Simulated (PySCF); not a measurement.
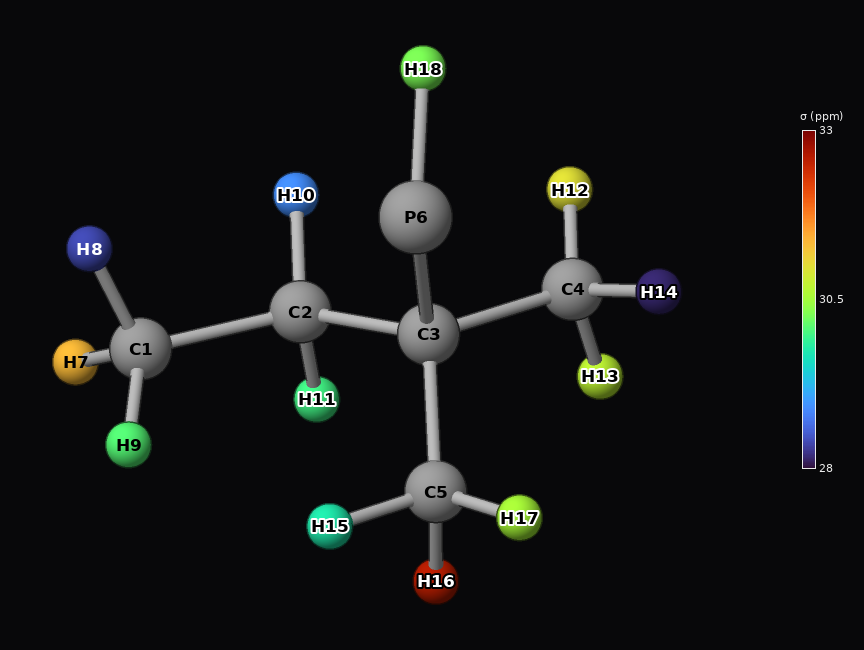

Atoms are coloured by their isotropic NMR shieldings (H only, the others grey). State: charge −1, singlet. Geometry: a frame of a GFN2-xTB molecular-dynamics simulation, not a minimum. Method: GIAO PBE0/pcSseg-1 NMR shielding, non-relativistic, gas phase (PySCF 2.14.0).

Give the isotropic NMR shieldings of the H atoms atom by atom.

| atom | σ (ppm) |
| --- | --- |
| H7 | 31.33 |
| H8 | 28.40 |
| H9 | 30.07 |
| H10 | 28.90 |
| H11 | 29.98 |
| H12 | 30.98 |
| H13 | 30.70 |
| H14 | 28.17 |
| H15 | 29.74 |
| H16 | 32.58 |
| H17 | 30.54 |
| H18 | 30.27 |

The PBE0/pcSseg-1 NMR shielding run behind this (18 atoms in its input) took 54 s (wall time) on one thread (processor not recorded).
